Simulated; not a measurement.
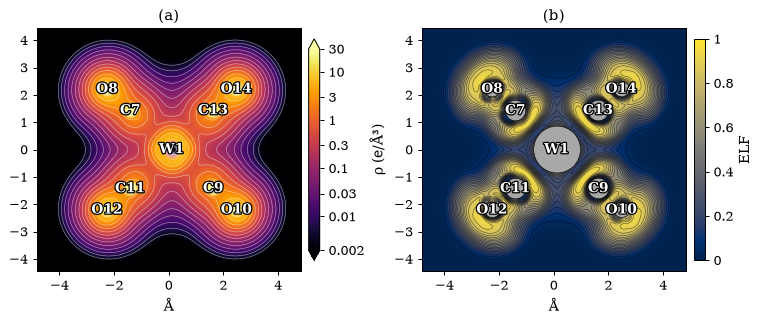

*C$_{6}$NO$_{5}$SW (doublet). (a) electron density; (b) electron localisation function on the plane of atoms C9, W1 and C13. Grey discs cover the atomic cores in the ELF map.*

Geometry: PBE-D4/def2-SVP; core potentials replace the inner electrons of W.

The calculation used UKS PBE0-D4/def2-SVP.

```
atom    x (Å)    y (Å)    z (Å)
   W  -0.2131  -0.2210  -0.2498
   S  -0.2251  -0.1904   2.2504
   C   0.9138   0.9775   2.6800
   N   1.7039   1.7890   3.0183
   C  -0.2407  -0.2875  -2.2896
   O  -0.2538  -0.3230  -3.4495
   C   1.8708  -0.1477  -0.2530
   O   3.0240  -0.0958  -0.2516
   C  -2.2902  -0.2897  -0.2342
   O  -3.4455  -0.3396  -0.2411
   C  -0.1536   1.8627  -0.2897
   O  -0.1096   3.0161  -0.3089
   C  -0.2690  -2.2975  -0.1971
   O  -0.3117  -3.4531  -0.1839
```

> Describe what can be read from this map.

- The section cuts through W, C and O sites.
- C–O (1.15 Å): the density is about 3.8 e/Å³ at the midpoint; the ELF peaks at about 0.85 between the atoms (a short, multiple covalent bond).
- C–W (2.08 Å): ρ is about 0.72 e/Å³ halfway; the ELF peaks at about 0.95 in the valence shell of C, 0.7 Å from its nucleus, and is about 0.20 at the midpoint.
- The ELF also peaks beside O12, O10, O8 and O14, away from the bonds: non-bonding electrons, paired or unpaired.

The PBE0-D4/def2-SVP single point behind this (14 atoms in its input) needed 18 s on 4 threads of Arm Neoverse V1. The command was `dft run in.yaml --threads 4 --pin off --events-out ev --progress --plain --max-ram 6963MiB`. The host was shared, so the time is rough. The program was a development build.
